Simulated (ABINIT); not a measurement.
Run report: PdB3, optical-spectrum calculation (part 1 of 2)

The run: optical-spectrum calculation of PdB3 (Fm-3m, 4 atoms in the cell). Method and program: Kohn-Sham DFT of a periodic cell, LDA, HGH LDA semicore, no spin polarisation (ABINIT 10.8.3).

The structure was built on a prototype by a generator; it need not be a known phase.

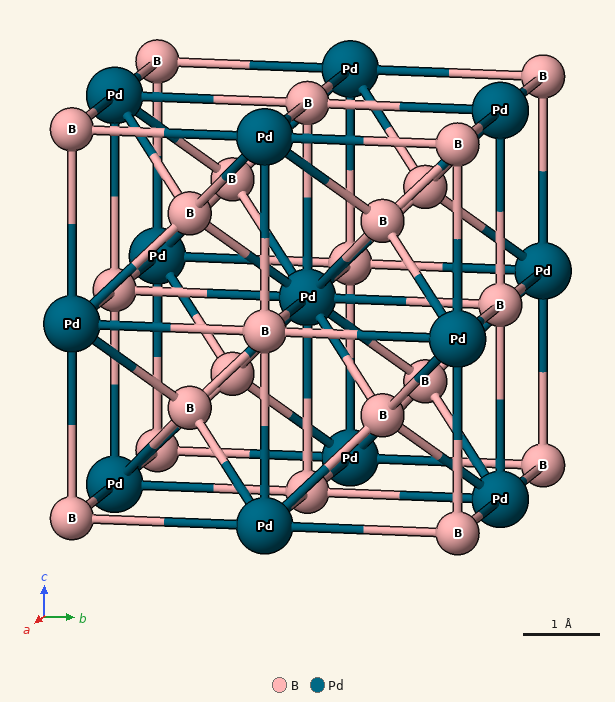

*The structure as given in the input (ball-and-stick view of the cell 4 times as large as that of the calculation, set on its symmetry axes, seen slightly off an axis). An atom can appear more than once, as a periodic image.*

Input file
```
# Datasets
ndtset 3

# Pseudopotentials
pp_dirpath "./"
pseudos "B.hgh, Pd_sc.hgh"

# Structure
structure "poscar:POSCAR"
natom 4

# Plane-wave basis
ecut 53.0

# k points
ngkpt 6 6 6
nshiftk 4
shiftk
     0.5000000000     0.5000000000     0.5000000000
     0.5000000000     0.0000000000     0.0000000000
     0.0000000000     0.5000000000     0.0000000000
     0.0000000000     0.0000000000     0.5000000000
istwfk *1

# Exchange and correlation
ixc 7

# Bands and occupations
occopt 3
tsmear 0.05 eV

# SCF cycle
nstep 80

# Output
iomode 3
prteig 0
prtebands 0

# Dataset 1: ground state
nband1 18
tolvrs1 1.0e-12
prtden1 1
prtwf1 0
kptopt1 1

# Dataset 2: empty bands at fixed density
iscf2 -3
getden2 1
nband2 30
nbdbuf2 4
tolwfr2 1.0e-12
nstep2 120
prtden2 0
kptopt2 1

# Dataset 3: wave functions and velocity matrix elements in the full zone
optdriver3 8
wfk_task3 "wfk_optics_fullbz"
getwfk3 2
nband3 26
kptopt3 1
prtevk3 1
inclvkb3 2
```

File POSCAR
```
B3Pd
1.0
    0.0000000000      2.6176800000      2.6176800000
    2.6176800000      0.0000000000      2.6176800000
    2.6176800000      2.6176800000      0.0000000000
B Pd
3 1
Direct
    0.0000000000      0.0000000000      0.0000000000  B
    0.2500000000      0.2500000000      0.2500000000  B
    0.7500000000      0.7500000000      0.7500000000  B
    0.5000000000      0.5000000000      0.5000000000  Pd
```

File optic.abi
```
&FILES
 ddkfile_1 = 'runo_DS3_1_EVK.nc',
 ddkfile_2 = 'runo_DS3_2_EVK.nc',
 ddkfile_3 = 'runo_DS3_3_EVK.nc',
 wfkfile = 'runo_DS3_WFK.nc'
/
&PARAMETERS
 broadening = 0.003675,
 domega = 0.002,
 maxomega = 0.8,
 scissor = 0.000000,
 tolerance = 0.002
/
&COMPUTATIONS
 num_lin_comp = 1,
 lin_comp = 11,
 num_nonlin_comp = 0
/
```

Run as:
```bash
abinit run.abi > log 2>&1
optic optic.abi > optic.log 2>&1
```

What the program printed
```
.Version 10.8.3 of ABINIT
 DATASET    1 : space group Fm -3 m (#225); Bravais cF (face-center cubic)
================================================================================
 Values of the parameters that define the memory need for DATASET  1.
     intxc =       0    ionmov =       0      iscf =       7    lmnmax =       6
     lnmax =       6     mgfft =      48  mpssoang =       3    mqgrid =    3001
     natom =       4  nloc_mem =       1    nspden =       1   nspinor =       1
    nsppol =       1      nsym =      48    n1xccc =       0    ntypat =       2
    occopt =       3   xclevel =       1
       mpw =        4489          nfft =      110592          nkpt =          28
================================================================================
================================================================================

 DATASET    2 : space group Fm -3 m (#225); Bravais cF (face-center cubic)
================================================================================
 Values of the parameters that define the memory need for DATASET  2.
     intxc =       0    ionmov =       0      iscf =      -3    lmnmax =       6
     lnmax =       6     mgfft =      48  mpssoang =       3    mqgrid =    3001
     natom =       4  nloc_mem =       1    nspden =       1   nspinor =       1
    nsppol =       1      nsym =      48    n1xccc =       0    ntypat =       2
    occopt =       3   xclevel =       1
       mpw =        4489          nfft =      110592          nkpt =          28
================================================================================
================================================================================

 DATASET    3 : space group Fm -3 m (#225); Bravais cF (face-center cubic)
================================================================================
 Values of the parameters that define the memory need for DATASET  3.
     intxc =       0    ionmov =       0      iscf =       7    lmnmax =       6
     lnmax =       6     mgfft =      48  mpssoang =       3    mqgrid =    3001
     natom =       4  nloc_mem =       1    nspden =       1   nspinor =       1
    nsppol =       1      nsym =      48    n1xccc =       0    ntypat =       2
    occopt =       3   xclevel =       1
       mpw =        4489          nfft =      110592          nkpt =          28
================================================================================
================================================================================

--------------------------------------------------------------------------------
------------- Echo of variables that govern the present computation ------------
--------------------------------------------------------------------------------
 -outvars: echo values of preprocessed input variables --------
            acell      1.0000000000E+00  1.0000000000E+00  1.0000000000E+00 Bohr
              amu      1.08110000E+01  1.06420000E+02
             ecut      5.30000000E+01 Hartree
           getden1          0
           getden2          1
           getden3          0
           getwfk1          0
           getwfk2          0
           getwfk3          2
             iscf1          7
             iscf2         -3
             iscf3          7
              ixc           7
           jdtset        1    2    3
         kptrlatt        6   -6    6     -6    6    6     -6   -6    6
          kptrlen      5.93603794E+01
            natom           4
            nband1         18
            nband2         30
            nband3         26
           nbdbuf1          0
           nbdbuf2          4
           nbdbuf3          0
           ndtset           3
            ngfft          48      48      48
             nkpt          28
            nstep1         80
            nstep2        120
            nstep3         80
             nsym          48
           ntypat           2
           occopt           3
        optdriver1          0
        optdriver2          0
        optdriver3          8
           prtden1          1
           prtden2          0
           prtden3          1
        prtebands           0
           prteig           0
           prtevk1          0
           prtevk2          0
           prtevk3          1
            prtwf1          0
            prtwf2          1
            prtwf3          1
            rprim      0.0000000000E+00  4.9466982853E+00  4.9466982853E+00
                       4.9466982853E+00  0.0000000000E+00  4.9466982853E+00
                       4.9466982853E+00  4.9466982853E+00  0.0000000000E+00
           shiftk      5.00000000E-01  5.00000000E-01  5.00000000E-01
          spgroup         225
           tolvrs1     1.00000000E-12
           tolvrs2     0.00000000E+00
           tolvrs3     0.00000000E+00
           tolwfr1     0.00000000E+00
           tolwfr2     1.00000000E-12
           tolwfr3     0.00000000E+00
           tsmear      1.83746611E-03 Hartree
            typat      1  1  1  2
         wfk_task1          0
         wfk_task2          0
         wfk_task3          7
           xangst      0.0000000000E+00  0.0000000000E+00  0.0000000000E+00
                       1.3088400000E+00  1.3088400000E+00  1.3088400000E+00
                       3.9265200000E+00  3.9265200000E+00  3.9265200000E+00
                       2.6176800000E+00  2.6176800000E+00  2.6176800000E+00
            xcart      0.0000000000E+00  0.0000000000E+00  0.0000000000E+00
                       2.4733491426E+00  2.4733491426E+00  2.4733491426E+00
                       7.4200474279E+00  7.4200474279E+00  7.4200474279E+00
                       4.9466982853E+00  4.9466982853E+00  4.9466982853E+00
             xred      0.0000000000E+00  0.0000000000E+00  0.0000000000E+00
                       2.5000000000E-01  2.5000000000E-01  2.5000000000E-01
                       7.5000000000E-01  7.5000000000E-01  7.5000000000E-01
                       5.0000000000E-01  5.0000000000E-01  5.0000000000E-01
            znucl        5.00000   46.00000

================================================================================

 chkinp: Checking input parameters for consistency, jdtset=   1.

 chkinp: Checking input parameters for consistency, jdtset=   2.

 chkinp: Checking input parameters for consistency, jdtset=   3.

================================================================================
== DATASET  1 ==================================================================

--- !DatasetInfo
iteration_state: {dtset: 1, }
dimensions: {natom: 4, nkpt: 28, mband: 18, nsppol: 1, nspinor: 1, nspden: 1, mpw: 4489, }
cutoff_energies: {ecut:  53.0, pawecutdg:  -1.0, }
electrons: {nelect:   2.70000000E+01, charge:   0.00000000E+00, occopt:   3.00000000E+00, tsmear:   1.83746611E-03, }
meta: {optdriver: 0, ionmov: 0, optcell: 0, iscf: 7, paral_kgb: 0, }
...

 Exchange-correlation functional for the present dataset will be:
  LDA: Perdew-Wang 92 LSD fit to Ceperley-Alder data - ixc=7
  J.P.Perdew and Y.Wang, PRB 45, 13244 (1992)

 Real(R)+Recip(G) space primitive vectors, cartesian coordinates (Bohr,Bohr^-1):
 R(1)=  0.0000000  4.9466983  4.9466983  G(1)= -0.1010775  0.1010775  0.1010775
 R(2)=  4.9466983  0.0000000  4.9466983  G(2)=  0.1010775 -0.1010775  0.1010775
 R(3)=  4.9466983  4.9466983  0.0000000  G(3)=  0.1010775  0.1010775 -0.1010775
 Unit cell volume ucvol=  2.4208967E+02 bohr^3
 Angles (23,13,12)=  6.00000000E+01  6.00000000E+01  6.00000000E+01 degrees

 getcut: wavevector=  0.0000  0.0000  0.0000  ngfft=  48  48  48
         ecut(hartree)=     53.000   => boxcut(ratio)=   2.09367

--- Pseudopotential description ------------------------------------------------
- pspini: atom type   1  psp file is ./B.hgh
   5.00000   3.00000     10605                znucl, zion, pspdat
    3    1    1    0      2001   0.00000      pspcod,pspxc,lmax,lloc,mmax,r2well

 pspatm : COMMENT -
  the projectors are not normalized,
  so that the KB energies are not consistent with
  definition in PRB44, 8503 (1991).
  However, this does not influence the results obtained hereafter.

- pspini: atom type   2  psp file is ./Pd_sc.hgh
  46.00000  18.00000     10605                znucl, zion, pspdat
    3    1    2    0      2001   0.00000      pspcod,pspxc,lmax,lloc,mmax,r2well

 pspatm : COMMENT -
  the projectors are not normalized,
  so that the KB energies are not consistent with
  definition in PRB44, 8503 (1991).
  However, this does not influence the results obtained hereafter.

   9.43914879E+02                                ecore*ucvol(ha*bohr**3)
--------------------------------------------------------------------------------

================================================================================

--- !BeginCycle
iteration_state: {dtset: 1, }
solver: {iscf: 7, nstep: 80, nline: 4, wfoptalg: 0, }
tolerances: {tolvrs: 1.00E-12, }
...

     iter   Etot(hartree)      deltaE(h)  residm     vres2
 ETOT  1  -129.41561986057    -1.294E+02 2.390E-01 5.728E+04
 ETOT  2  -123.54242737615     5.873E+00 1.649E-01 1.085E+05
 ETOT  3  -134.06731573158    -1.052E+01 2.132E-01 9.991E+03
 ETOT  4  -135.24438883474    -1.177E+00 4.049E-02 1.212E+03
 ETOT  5  -135.28087587437    -3.649E-02 1.038E-01 7.270E+02
 ETOT  6  -135.33493036427    -5.405E-02 3.728E-02 1.717E+02
 ETOT  7  -135.35166631386    -1.674E-02 2.607E-03 2.685E+00
 ETOT  8  -135.35191591487    -2.496E-04 3.365E-03 7.036E-03
 ETOT  9  -135.35191544300     4.719E-07 4.433E-04 1.395E-02
 ETOT 10  -135.35191699388    -1.551E-06 4.377E-04 1.064E-05
 ETOT 11  -135.35191699516    -1.282E-09 2.949E-04 2.684E-07
 ETOT 12  -135.35191699519    -2.964E-11 8.036E-04 1.046E-07
 ETOT 13  -135.35191699519    -1.876E-12 3.988E-04 2.815E-11
 ETOT 14  -135.35191699520    -9.379E-12 8.514E-04 5.351E-13

 At SCF step   14       vres2   =  5.35E-13 < tolvrs=  1.00E-12 =>converged.

 Cartesian components of stress tensor (hartree/bohr^3)
  sigma(1 1)=  3.29108628E-04  sigma(3 2)=  0.00000000E+00
  sigma(2 2)=  3.29108628E-04  sigma(3 1)=  0.00000000E+00
  sigma(3 3)=  3.29108628E-04  sigma(2 1)=  0.00000000E+00

--- !ResultsGS
iteration_state: {dtset: 1, }
comment   : Summary of ground state results
lattice_vectors:
- [  0.0000000,   4.9466983,   4.9466983, ]
- [  4.9466983,   0.0000000,   4.9466983, ]
- [  4.9466983,   4.9466983,   0.0000000, ]
lattice_lengths: [   6.99569,    6.99569,    6.99569, ]
lattice_angles: [ 60.000,  60.000,  60.000, ] # degrees, (23, 13, 12)
lattice_volume:   2.4208967E+02
convergence: {deltae: -9.379E-12, res2:  5.351E-13, residm:  8.514E-04, diffor: null, }
etotal    :  -1.35351917E+02
entropy   :   0.00000000E+00
fermie    :   4.32284298E-01
cartesian_stress_tensor: # hartree/bohr^3
- [  3.29108628E-04,   0.00000000E+00,   0.00000000E+00, ]
- [  0.00000000E+00,   3.29108628E-04,   0.00000000E+00, ]
- [  0.00000000E+00,   0.00000000E+00,   3.29108628E-04, ]
pressure_GPa:  -9.6827E+00
xred      :
- [  0.0000E+00,   0.0000E+00,   0.0000E+00,  B]
- [  2.5000E-01,   2.5000E-01,   2.5000E-01,  B]
- [  7.5000E-01,   7.5000E-01,   7.5000E-01,  B]
- [  5.0000E-01,   5.0000E-01,   5.0000E-01, Pd]
cartesian_forces: # hartree/bohr
- [ -0.00000000E+00,  -0.00000000E+00,  -0.00000000E+00, ]
- [ -0.00000000E+00,  -0.00000000E+00,  -0.00000000E+00, ]
- [ -0.00000000E+00,  -0.00000000E+00,  -0.00000000E+00, ]
- [ -0.00000000E+00,  -0.00000000E+00,  -0.00000000E+00, ]
force_length_stats: {min:   0.00000000E+00, max:   0.00000000E+00, mean:   0.00000000E+00, }
...

 Integrated electronic density in atomic spheres:
```

Cost: the ABINIT run behind this (4 atoms in its input) took 2.8 min (wall time) on one thread of Intel Xeon 6975P-C (Granite Rapids). The host was shared with other jobs.
